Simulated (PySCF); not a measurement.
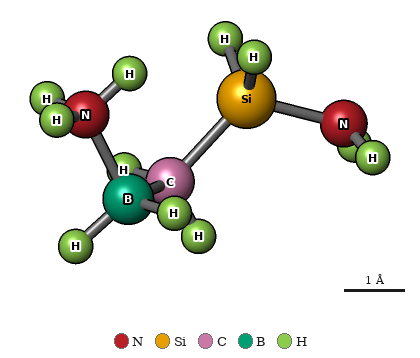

**Figure 1.** The structure (ball-and-stick view, seen at a tilt).

# CH11BN2Si: NMR shielding calculation

CH11BN2Si, computed with GIAO B3LYP/pcSseg-1 NMR shielding, non-relativistic, gas phase (PySCF 2.14.0).

The geometry comes from this level: GFN2-xTB. Figures and captions count atoms from 1; the log counts them from 0 in places.

## The input
```
{"job": {"kind": "nmr", "xc": "B3LYP", "basis": "pcSseg-1", "pop": true}, "charge": 0, "multiplicity": 1}
N      2.859044    -0.223791     0.411268
Si     1.318651     0.551136     0.249354
C     -0.053634    -0.368375    -0.687607
B     -1.379578    -0.791733     0.166427
N     -1.981086     0.627748     0.758740
H      2.888160    -1.064370     0.967303
H      3.385510    -0.378462    -0.434789
H      0.944116     0.834693     1.655605
H      1.629646     1.841484    -0.390604
H     -0.354483     0.228649    -1.554800
H      0.374907    -1.278569    -1.114106
H     -1.137517    -1.460638     1.124137
H     -2.249509    -1.249282    -0.511403
H     -2.826655     0.464623     1.293066
H     -2.169074     1.247281    -0.021185
H     -1.256099     1.028553     1.344669
```

The first line tells a small driver script what to run in PySCF; the rest is the geometry in Å.

Machine: 1 CPU thread, shared host.

Launch command:
```bash
OMP_NUM_THREADS=1 python <driver script> task.json out
```

## Output
```
coarse grid: 12744 points
cycle   1  E = -468.4673737021  dE =  2.086e-01  |g| = 6.764e-01  |ddm| = 3.316e+00
cycle   2  E = -468.3941025062  dE =  7.327e-02  |g| = 8.769e-01  |ddm| = 1.538e+00
cycle   3  E = -468.5863630546  dE = -1.923e-01  |g| = 6.618e-02  |ddm| = 9.369e-01
cycle   4  E = -468.5872503594  dE = -8.873e-04  |g| = 2.932e-02  |ddm| = 8.532e-02
cycle   5  E = -468.5874524845  dE = -2.021e-04  |g| = 9.240e-03  |ddm| = 3.431e-02
cycle   6  E = -468.5874721288  dE = -1.964e-05  |g| = 2.564e-03  |ddm| = 1.035e-02
cycle   7  E = -468.5874737719  dE = -1.643e-06  |g| = 3.389e-04  |ddm| = 2.367e-03
final grid: 115424 points
cycle   8  E = -468.6129893485  dE = -3.465e-05  |g| = 6.440e-03  |ddm| = 1.802e-02
cycle   9  E = -468.6129816111  dE =  7.737e-06  |g| = 8.827e-03  |ddm| = 1.225e-02
cycle  10  E = -468.6129985786  dE = -1.697e-05  |g| = 4.077e-04  |ddm| = 6.852e-03
cycle  11  E = -468.6129986066  dE = -2.799e-08  |g| = 1.940e-04  |ddm| = 5.638e-04
cycle  12  E = -468.6129986147  dE = -8.114e-09  |g| = 6.465e-05  |ddm| = 2.248e-04
cycle  13  E = -468.6129986156  dE = -9.275e-10  |g| = 1.006e-05  |ddm| = 6.176e-05
```

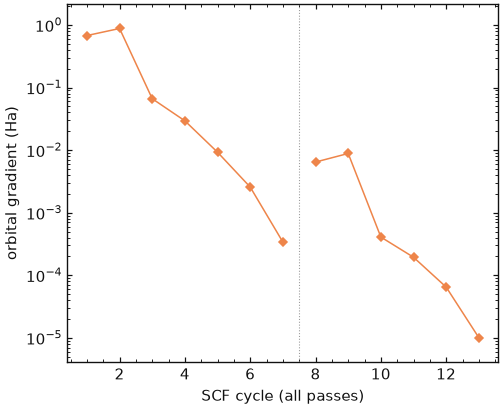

**Figure 2.** Convergence of the self-consistent field: orbital gradient against the SCF cycle. The dotted line marks the change from a coarse to the final integration grid. The first 7 cycles use a coarse grid, the final grid takes over at cycle 8, and the field converges after 13 cycles in all.

```
converged SCF energy = -468.6129986156

GIAO shielding tensors (ppm)
atom      isotropic    diamagn.    paramagn.     s11        s22        s33       span
  0 N      253.105     316.056     -62.952    231.408    254.622    273.284     41.876
  1 Si     363.476     879.976    -516.500    300.058    376.294    414.075    114.017
  2 C      170.401     255.936     -85.534    146.572    178.075    186.558     39.986
  3 B      114.519     188.445     -73.927    100.527    114.245    128.784     28.257
  4 N      215.356     316.350    -100.993    205.293    212.125    228.651     23.358
  5 H       31.722      31.423       0.299     24.554     28.543     42.069     17.515
  6 H       31.963      30.547       1.415     24.998     28.235     42.655     17.657
  7 H       27.236      31.366      -4.130     22.457     28.373     30.877      8.420
  8 H       27.128      30.512      -3.384     22.958     26.463     31.962      9.004
  9 H       32.040      34.105      -2.065     28.550     30.424     37.146      8.596
 10 H       31.959      33.393      -1.434     27.967     29.917     37.993     10.026
 11 H       29.520      31.635      -2.115     26.242     29.937     32.383      6.141
 12 H       29.416      30.876      -1.460     25.773     29.743     32.733      6.960
 13 H       28.967      27.881       1.086     22.719     24.611     39.572     16.853
 14 H       29.649      30.909      -1.260     24.321     26.758     37.868     13.547
 15 H       28.431      32.100      -3.669     21.506     26.735     37.052     15.546
```

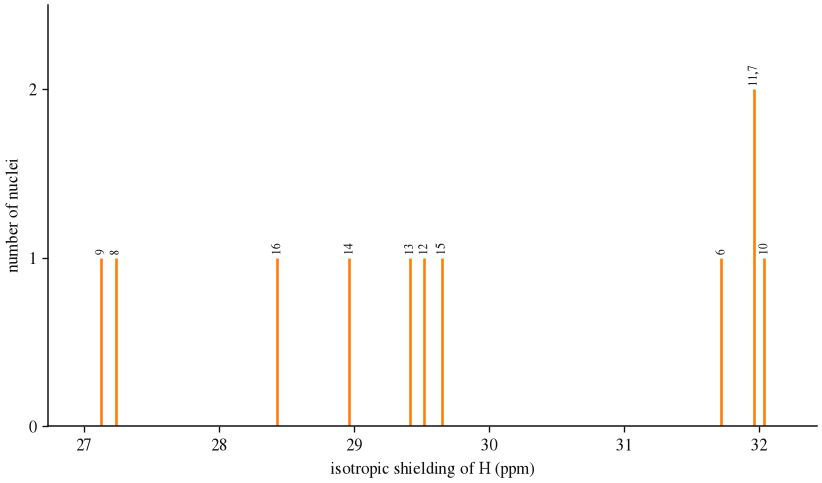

**Figure 3.** Isotropic shieldings of the hydrogen nuclei in this fixed geometry, labelled by atom number; shielding grows to the right, so chemical shift grows to the left. The least shielded is H9 (27.1 ppm), the most shielded H10 (32.0 ppm).

## Key numbers

| quantity | value |
| --- | --- |
| outcome | converged |
| total energy | −468.612999 hartree |
| HOMO | −6.35 eV |
| LUMO | −0.09 eV |
| dipole moment | 3.41 D |
| isotropic shielding, N | 215.4 to 253.1 ppm |
| isotropic shielding, Si | 363.5 ppm |
| isotropic shielding, C | 170.4 ppm |
| isotropic shielding, B | 114.5 ppm |
| isotropic shielding, H | 27.1 to 32.0 ppm |
| wall time | 15 s |
| peak memory | 0.71 GiB |

## Notes

Settings chosen away from the usual ones: B3LYP/pcSseg-1.

Hardware: one thread of Arm Neoverse V2. The machine was shared with other jobs.
